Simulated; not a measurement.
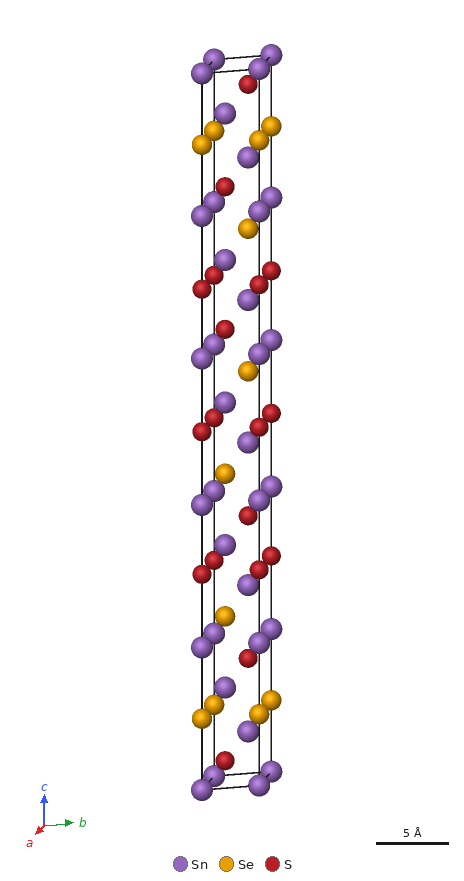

An orthographic spheres-only view of the structure, slightly off an axis. The frame is the conventional unit cell; atoms at its boundary are shown with their periodic copies.

Sn$_{5}$Se$_{2}$S$_{3}$, space group R-3m (No. 166), a = 4.197 Å, b = 4.197 Å, c = 51.364 Å, α = 90.00°, β = 90.00°, γ = 120.00°. Origin of the cell: a structure type filled with these elements by a generator (whether the compound takes this form wasn't checked). Earlier steps of the study may have refined or changed the cell and positions. It went into a calculation with the program.

This one geometry was computed with an electronic-structure code (DFT, plane waves, PAW) at three levels of theory: PBE, LDA and r2SCAN.

Which level gives the highest pressure at this volume, and what does that say about its equilibrium volume?

Answer. Highest: PBE (0.0 GPa), which points to the largest equilibrium volume. Lowest, with the smallest volume: LDA (-4.3 GPa). Levels within 0.5 GPa of each other can't be told apart.

How does the band gap change with the level of theory?

Answer. r2SCAN: a gap of 0.01 eV, direct; PBE: a gap of 0.10 eV, direct; LDA: a gap of 0.14 eV, direct.

Collect the results in a table.

Answer.
| level | cutoff (eV) | k-mesh of the run's cell | gap (eV) | pressure (GPa) |
| --- | --- | --- | --- | --- |
| PBE | 420 | 12×12×12 | 0.10 | 0.0 |
| LDA | 420 | 12×12×12 | 0.14 | -4.3 |
| r2SCAN | 500 | 12×12×12 | 0.01 | -1.1 |

Gaps are taken on the k-mesh, the band path or extra points of each run.

Wall-clock times with 10 atoms in the input: LDA single point, 9.2 min; PBE single point, 10 min; r2SCAN single point, 16 min. They ran on 4 threads of Intel Xeon at 2.5 GHz (Skylake/Cascade Lake). Launch command: `dft run input.yaml --threads 4 --pin off --max-ram 8192MiB --backend cpu --events-out ev --progress --plain --runs-dir out`. The times give a sense of scale, and aren't a controlled comparison. The hosts were shared, so the times are rough. The program was a development build.
